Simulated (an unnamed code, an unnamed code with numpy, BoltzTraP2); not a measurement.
# What limits the mobility in KLiBr2 (invented, CuAu-ordered zincblende type)

Wanted: Fröhlich constants, polaron energies and a first estimate of mobilities in KLiBr2 (invented, CuAu-ordered zincblende type). The cell was relaxed beforehand at this level; its volume lies 0.3 % over that of the starting entry.

Method: DFT PBE, scalar-relativistic, plane waves, PAW, in the unnamed code.

### 1. Set-up

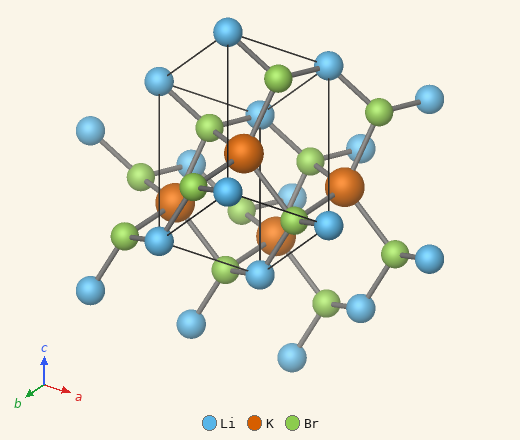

The starting structure, seen from a free direction (lithium blue, potassium orange, bromine green). 2×2×1 cells are drawn. Some periodic images of atoms are drawn too.

### 2. Tight relaxation

The runs that follow take small differences, which need a base closer to rest than an ordinary relaxation gives.

Input file input.yaml:

```yaml
crystal:
  lattice:
    - [4.5982090835, 0.0, 0.0]
    - [0.0, 4.5982090835, 0.0]
    - [0.0, 0.0, 6.9006520584]
  atoms:
    - { symbol: Li, position: [0.0, 0.0, 0.0] }
    - { symbol: K, position: [0.5, 0.5, 0.5] }
    - { symbol: Br, position: [0.0, 0.5, 0.1851791756] }
    - { symbol: Br, position: [0.5, 0.0, 0.8148208244] }
kpoints:
  mp_grid: { grid: [6, 6, 4] }
hamiltonian:
  xc: pbe
scf:
  occupations: { method: fixed }
output:
  forces: true
  stress: true
  eigenvalues: true
  write_density: true
  write_potential: true
  elf: true
  volumetric_format: npy
relax:
  adjacent_minimum: "off"
  f_tol: 0.001
  max_steps: 60
  cell: { stress_tol: 0.01 }
```

Run with:

```
> dft run input.yaml --threads 2 --pin off --max-ram 5120MiB --backend cpu --events-out ev --progress --plain --runs-dir out
```

Numbers of over 12 decimals in the logs are rounded to 6 here.

What it wrote:

```text
Engine: dft, x86_64-unknown-linux-gnu
Pseudopotentials: kind: paw
Pseudopotential: Li, paw, valence charge 3, recommended cutoff 420 eV (normal), Li.paw
Pseudopotential: K, paw, valence charge 9, recommended cutoff 420 eV (normal), K.paw
Pseudopotential: Br, paw, valence charge 7, recommended cutoff 420 eV (normal), Br.paw
Functional definition: PBE
  parameter kappa = 0.804
[...]
F+E_penalty+E_count = -7315.17158240 eV   max|allowed force component| = 9.284e-4 eV/Å   (the final SCF, on the basis selected at the relaxed cell)
  cell:  # Å, volume = 145.8156 Å³
    - [4.597643, 0, 0]
    - [0, 4.597643, 0]
    - [0, 0, 6.898162]
  atoms:
    - { symbol: Li, position: [0, 0, 0] }
    - { symbol: K, position: [0.5, 0.5, 0.500000] }
    - { symbol: Br, position: [0, 0.5, 0.184872] }
    - { symbol: Br, position: [0.5, 0.0, 0.815128] }
[key lines of the parts left out:]
SCF converged after 7 iterations
Free energy (F): -7315.171582 eV
Fermi energy:    -0.276212 eV
P = ⅓ Tr σ = -0.0009 GPa (-0.009 kbar)
```

Elapsed: 16 s, on 2 threads of AMD EPYC 7R43, shared host; peak memory 0.45 GiB; 31 s of CPU time.

Little changed from the start: no atom moved by 0.005 Å and no cell edge by 0.1 %.

This step gave:

| Quantity | Value |
| --- | --- |
| free energy | -7315.1716 eV |
| pressure | -9.31e-4 GPa |
| energy per atom | -1828.7929 eV |
| volume per atom | 36.45 Å³ |
| VBM k | 0, 0, -0.5 |
| CBM k | 0, 0, 0 |
| gap on the ground-state mesh | 4.098 eV |
| direct gap on the ground-state mesh | 4.131 eV |

### 3. Curvature at the band edges

Central differences along 13 directions give the curvature at each extremum. Two step lengths are used, which the caption names.

Input file input.yaml:

```yaml
crystal:
  lattice:
    - [4.5976434986, 0.0, 0.0]
    - [0.0, 4.5976434986, 0.0]
    - [0.0, 0.0, 6.8981623167]
  atoms:
    - { symbol: Li, position: [0.0, 0.0, 0.0] }
    - { symbol: K, position: [0.5, 0.5, 0.5] }
    - { symbol: Br, position: [0.0, 0.5, 0.184871845] }
    - { symbol: Br, position: [0.5, 0.0, 0.815128155] }
kpoints:
  mp_grid: { grid: [6, 6, 4] }
hamiltonian:
  xc: pbe
scf:
  occupations: { method: gaussian, width: 0.01 }
  n_extra_bands: 10
output:
  eigenvalues: true
  eigenstates:
    kpoints:
      - [0.0, 0.0, 0.0]
      - [0.005853902, 0.0, 0.0]
      - [0.0, 0.005853902, 0.0]
      - [0.0, 0.0, 0.008783013]
      - [0.004139333, 0.004139333, 0.0]
      - [0.004139333, -0.004139333, 0.0]
      - [0.004139333, 0.0, 0.006210528]
      - [0.004139333, 0.0, -0.006210528]
      [... 151 more points cut here ...]
checkpoint:
  read: start.run
  write: ck
  compress: false
  write_wavefunctions: false
  write_every: 100000
```

What it wrote:

```text
Warning: checkpoint.read: basis.xc_grid differs: saved 2, current 1 (points along each axis for each point of the dense box; where the key is left out runs that use forces, runs that use the stress, dielectric runs by a finite field, finite-displacement phonons, runs of phonons.displacement_patterns under a GGA or a meta-GGA, phonons by method: dfpt, dielectric runs by the response, runs on support functions, runs on [...]
[...]
--- Band table (eV; the first three rows and the last of 30) ---
  k-point 0: bands = [... 9 lower, -1.0039, -0.4989, -0.3093, -0.3093, 3.8212, 5.2890, 6.9155, 8.1507, ... 6 higher]
  k-point 1: bands = [... 9 lower, -1.0181, -0.6546, -0.2924, -0.2924, 4.2296, 5.4484, 6.8183, 7.8435, ... 6 higher]
  k-point 2: bands = [... 9 lower, -1.0317, -0.8579, -0.2762, -0.2762, 4.9062, 5.4342, 6.5332, 7.6209, ... 6 higher]
  k-point 29: bands = [... 9 lower, -1.0867, -0.8612, -0.8612, -0.5953, 6.1454, 6.1454, 6.3588, 8.4795, ... 6 higher]
[key lines of the parts left out:]
SCF converged after 3 iterations
Free energy (F): -7315.171775 eV
Fermi energy:    1.772508 eV
```

Wall time 28 s (2 threads); peak memory 0.57 GiB.

Numbers from this step:

| Item | Value |
| --- | --- |
| free energy | -7315.1718 eV |
| gap | 4.097 eV |
| gap on the ground-state mesh | 4.097 eV |
| direct gap on the ground-state mesh | 4.130 eV |
| least direct gap at the extrema | 4.130 eV |

Principal masses from central differences at 0.008 and 0.03 1/Å; none where several bands meet, where no mass tensor could be fitted or where the gap at the point is too small for a parabola. Band extrema:

| band | point | k1 | k2 | k3 | valleys in the zone | degeneracy | E - E_VBM (eV) | direct gap there (eV) | m1 (m_e) | m2 (m_e) | m3 (m_e) | DOS mass of one valley (m_e) | conductivity mass (m_e) | non-parabolicity (1/eV) |
| --- | --- | --- | --- | --- | --- | --- | --- | --- | --- | --- | --- | --- | --- | --- |
| conduction | Γ | 0 | 0 | 0 | 1 | 1 | 4.097 | 4.13 | 0.443 | 0.469 | 0.469 | 0.46 | 0.46 | - |
| valence | Z | 0 | 0 | -0.5 | 1 | 2 | 0 | 5.182 | - | - | - | - | - | - |
| valence | Γ-M 0.50 | 0.2502 | 0.2502 | 0 | 4 | 1 | -0.0293 | 5.375 | 6.67 | 8.02 | 9.38 | 7.95 | 7.87 | - |

The refined gap is 4.097 eV, within a few meV of the value on the ground-state mesh.

### 4. Deformation potentials

Levels of different cells share no zero. Differences between bands need none; single edges are taken against the potential at the nuclei and a deep semicore band.

This step: DFT PBE, scalar-relativistic, plane waves, PAW (unnamed code with numpy post-processing).

This step gave:

| Quantity | Value |
| --- | --- |
| modulus for uniform scaling (Voigt) | 13.3 GPa |
| conduction volume potential | 1.576 eV, from the deepest semicore band |
| valence volume potential | 2.863 eV, from the deepest semicore band |
| longitudinal constants | 18.4, 18.4, 18 GPa, along x, y and z of the run's Cartesian frame, ions relaxed |
| effective acoustic potentials | 1.57, 2.99 eV, electrons and holes, as the scattering model takes them: the volume part, with a shear part where a uniaxial potential or b and d were obtained; below cubic symmetry the r.m.s. over the strain directions that were run, each counted once |
| bulk modulus | 12.9 GPa |
| volume deformation potential of the gap | -1.287 eV, dE_gap/dlnV |
| pressure coefficient of the gap | 77 meV/GPa |

Central differences at +-0.005; hydro per unit volume strain; mean over a degenerate set; potential at the nuclei: smooth potential under a Gaussian of 0.2 Å, mean over atoms; neither reference gives absolute potentials. Deformation, by row:

```
strain        band  point  kx (Å⁻¹)  ky (Å⁻¹)  kz (Å⁻¹)  dE/d(strain), from the electrostatic potential at the nuclei (eV)  the same from the deepest semicore band (eV)  lowest branch less the mean (eV)  highest branch less the mean (eV)
 hydro  conduction      Γ         0         0         0                                                             -0.338                                         1.576                                 -                                  -
 hydro     valence      Z         0         0    -0.455                                                              0.949                                         2.863                                 0                                  0
    xx  conduction      Γ         0         0         0                                                             -0.171                                         2.185                                 -                                  -
    xx     valence      Z         0         0    -0.455                                                              0.729                                         3.085                            -1.551                              1.551
    zz  conduction      Γ         0         0         0                                                             -0.652                                         0.425                                 -                                  -
    zz     valence      Z         0         0    -0.455                                                              1.367                                         2.444                                 0                                  0
```

One per cent more volume, by uniform scaling, moves the gap of 4.10 eV by -13 meV.

### 5. Linear response at Γ

Polar scattering is set by the two dielectric constants and the longitudinal optical modes, which linear response at the zone centre gives.

This step: DFT PBE, scalar-relativistic, plane waves, PAW (unnamed code).

input.yaml, the sections that differ from step 3:

```yaml
scf:
  occupations: { method: fixed }
output:
  eigenvalues: true
phonons:
  method: dfpt
  dielectric: true
  rigid_motions: translations
# crystal, kpoints, hamiltonian: as in step 3
# checkpoint: removed
```

What it wrote:

```text
[...]
Crystal: 4 atoms, lattice volume = 145.816 Å³
Basis set: ecut = 420 eV, 2855 PW (Γ), exchange–correlation on 64×64×96 points (8 copies of the dense FFT grid, shifted against one another)
Bands: 17, of which v1, the nominal top of the filled ones, is band 13 counted from 1 (12 counted from 0)
Symmetry: 8 space group operations
k-points: 76 of 144 (irreducible under 1 space group operation, time reversal used)
[...]
optical modes at Γ + LO–TO along q̂ = [1.0000, 0.0000, 0.0000]:
      ω (cm⁻¹)  modes    IR ((D/Å)²/amu)
[...]
optical modes at Γ + LO–TO along q̂ = [0.0000, 1.0000, 0.0000]:
      ω (cm⁻¹)  modes    IR ((D/Å)²/amu)
[...]
optical modes at Γ + LO–TO along q̂ = [0.0000, 0.0000, 1.0000]:
      ω (cm⁻¹)  modes    IR ((D/Å)²/amu)
[...]
117.24      2             1.3355
        168.96      1             1.1100
        214.51      2             9.6284
        299.73      1             2.6264
[key lines of the parts left out:]
SCF converged after 8 iterations
Free energy (F): -7315.171582 eV
Fermi energy:    -0.276209 eV
```

It took 2.1 min on 2 threads; peak memory 1.1 GiB.

Numbers from this step:

- free energy: -7315.1716 eV
- point group: -42m
- gap on the ground-state mesh: 4.098 eV
- direct gap on the ground-state mesh: 4.131 eV

ε∞:

```
2.36 0.00 0.00
0.00 2.36 0.00
0.00 0.00 2.37
```

ε₀ (ions relaxed, fixed cell):

```
5.04 0.00 0.00
0.00 5.04 0.00
0.00 0.00 4.09
```

Born charge (rows field, columns displacement) (e), principal values of the symmetric part by kind of site:

| atom | atoms with these values | low | middle | high | mean |
| --- | --- | --- | --- | --- | --- |
| Li1 | 1 | 0.80 | 1.14 | 1.14 | 1.03 |
| K2 | 1 | 0.98 | 0.98 | 1.29 | 1.08 |
| Br3 | 2 | -1.25 | -1.04 | -0.87 | -1.05 |

In full for Li1:

```
1.14 0.00 0.00
0.00 1.14 0.00
0.00 0.00 0.80
```

Transverse modes. Infrared lines, with heights relative to the strongest:

| position (cm⁻¹) | label | IR intensity ((D/A)^2/amu), degenerate modes summed, relative |
| --- | --- | --- |
| 50 | E | 1.5 |
| 98 | A1 | 0.0 |
| 117 | E | 14 |
| 140 | B2 | 19 |
| 214 | E | 100 |
| 275 | B2 | 20 |

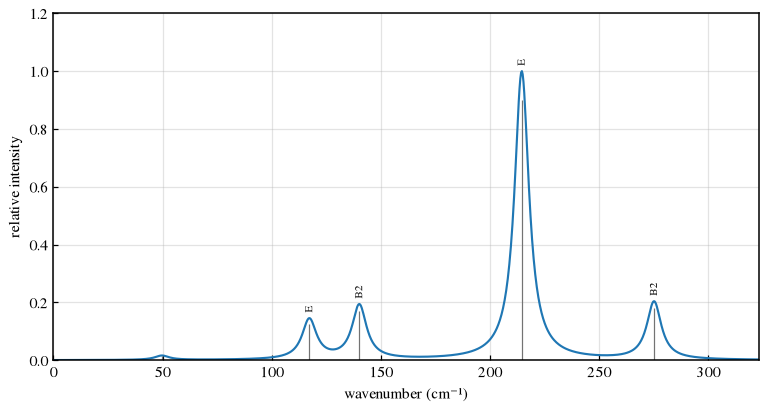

The infrared spectrum, broadened with Lorentzians of width 8 cm⁻¹; bars mark the lines.

No LO-TO term; unit eigenvectors of the mass-weighted matrix. Modes at Γ, with each element's share of the kinetic energy:

```
mode  frequency (cm⁻¹)  symmetry  Li %  K %  Br %
   1               0.0         -     3   19    78
   2               0.0         -     3   19    78
   3               0.0         -     3   19    78
   4              49.7         E     3   20    78
   5              49.7         E     3   20    78
   6              98.4        A1     0    0   100
   7             117.2         E     0   61    39
   8             117.2         E     0   61    39
   9             140.1        B2     1   79    21
  10             214.5         E    94    0     6
  11             214.5         E    94    0     6
  12             275.1        B2    96    2     2
```

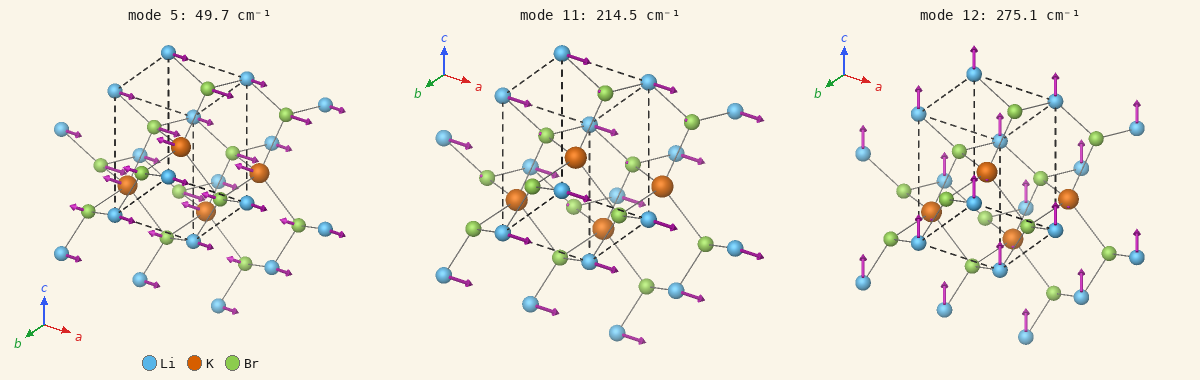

Displacement patterns of modes 5, 11 and 12 at Γ; arrows are exaggerated. 2×2×1 cells are drawn. Some periodic images of atoms are drawn too.

The ions raise the dielectric constant from 2.36 to 4.72, as means over the axes. At Γ itself the modes leave out the LO-TO term; with it the longitudinal polar modes lie above their transverse partners.

### 6. Models fed with these numbers

The masses and dielectric data now enter closed formulas: Feynman's polaron for polar coupling.

This step: DFT PBE, scalar-relativistic, plane waves, PAW (unnamed code with numpy post-processing).

Isotropic Froehlich model, one effective LO mode; binding, v, w, mass and radius near 0 K, while the mobility takes v and w at 300 K. Polarons, by row:

```csv
carrier,Froehlich alpha,alpha hw (meV),Feynman binding energy (meV),v,w,model mass v²/w² (band masses),radius (Å),Hellwarth mobility at 300 K (cm²/Vs)
electron,3.01,92.5,97.2,3.38,2.5,1.83,22.9,14.4
hole,15.3,469,854,31.4,1.07,861,1,0.0103
```

Polar modes alone. Electron mobility, Hellwarth polaron against temperature:

```csv
temperature (K),"electron mobility, Hellwarth polaron (cm²/Vs)"
100,81.1
150,32.6
200,21.3
300,14.4
400,11.9
500,10.6
700,9.09
```

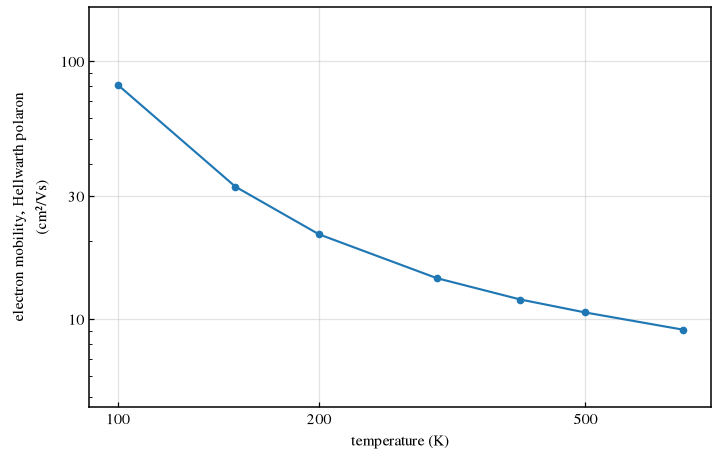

Electron mobility, Hellwarth polaron against temperature.

Polar modes alone. Table of hole mobility, Hellwarth polaron by temperature:

```csv
temperature (K),"hole mobility, Hellwarth polaron (cm²/Vs)"
100,2.32
150,0.24
200,0.0573
300,0.0103
400,0.0047
500,0.00349
700,0.00341
```

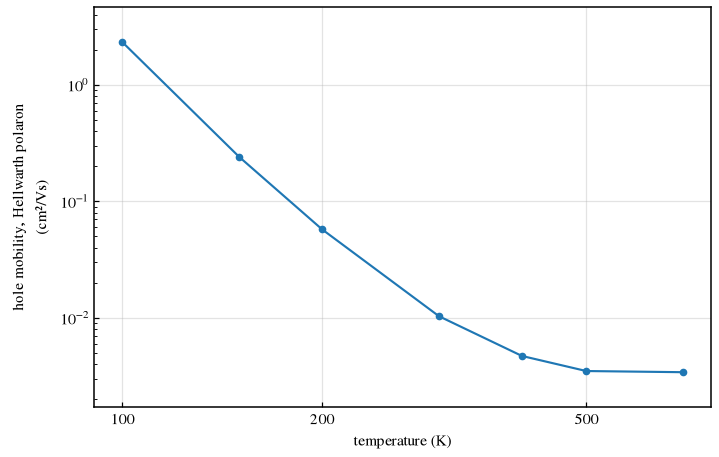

Hole mobility, Hellwarth polaron against temperature.

Formulas: α = (e²/4πε₀ħ)(1/ε∞ − 1/ε₀)√(m/2ħω) with the density-of-states mass of one valley; Feynman's variational v and w at temperature (Ōsaka), with Hellwarth's mobility on the conductivity mass; acoustic rate ∝ D² kT g(E)/C; Brooks–Herring impurities; elastic rates added at each energy, and the polar term solved with its in-scattering on Rode's ladder of energies E ± ħω; hydrogenic level 13.6 eV · m/ε₀² on the conductivity mass.

The models took:

| Quantity | Value |
| --- | --- |
| masses from | DFT PBE, scalar-relativistic, plane waves, PAW  |
| coupling from | DFT PBE, scalar-relativistic, plane waves, PAW  |
| ε∞ | 2.365  |
| ε static | 4.721  |
| LO energy | 30.71 meV, effective (Hellwarth-Biaggio B) |
| longitudinal modulus | 18.3 GPa |
| potential reference | deepest semicore band  |
| electron DOS mass | 0.46 m_e, one valley and band |
| electron conductivity mass | 0.46 m_e |
| electron valleys or bands | 1  |
| hole DOS mass | 11.8 m_e, one valley and band |
| hole conductivity mass | 14.5 m_e |
| hole valleys or bands | 2  |

### 7. What came out

| Property | Result |
| --- | --- |
| electron polaron | α = 3.01, binding 97.2 meV, Hellwarth mobility (polar modes) 14.4 cm²/Vs at 300 K |
| hole polaron | α = 15.3, binding 854 meV, Hellwarth mobility (polar modes) 0.0103 cm²/Vs at 300 K |

**Reading.** The electron couples with intermediate strength. The hole couples strongly (α over 6): the continuum model fails near the lattice spacing, and a small polaron is likely. No relaxation-time mobility is given for the electron: its polar coupling is too strong for a scattering picture. No relaxation-time mobility is given for the hole: its polar coupling is too strong for a scattering picture. The continuum model cannot tell whether a carrier traps itself on a few atoms, as holes do in many halides and oxides. The polaron radius of the hole lies under the size of the cell, where the continuum picture fails. The pressure coefficient in the table follows from the strain along each axis, since pressure strains this cell unevenly. These are closed-form models on parabolic, isotropic bands, good for trends. They leave out intervalley, optical deformation and piezoelectric scattering, so where polar coupling is weak the mobilities can be several times too high, for holes up to ten times. Semilocal functionals usually give gaps that are too small, and light masses that are too light along with them. Spin–orbit coupling is left out, which can shift and split bands of the heavier elements. The structure was built on a prototype and is not known to exist; its stability against other structures was not tested. Below cubic symmetry pressure strains the axes unequally, so the pressure coefficient is built from the potentials along the axes and differs from −a/B.

[Launcher and loader lines and one remark on files are left out of these logs.]

[Logs are printed without paths, hosts, clocks, repeated set-up lines and the standing remarks that a program may print on its own settings, such as how far it seeks lower states.]

[Hosts, paths, dates, database ids (printed as entryN), source tags and the programs' standing remarks are cut or masked in the printed files.]
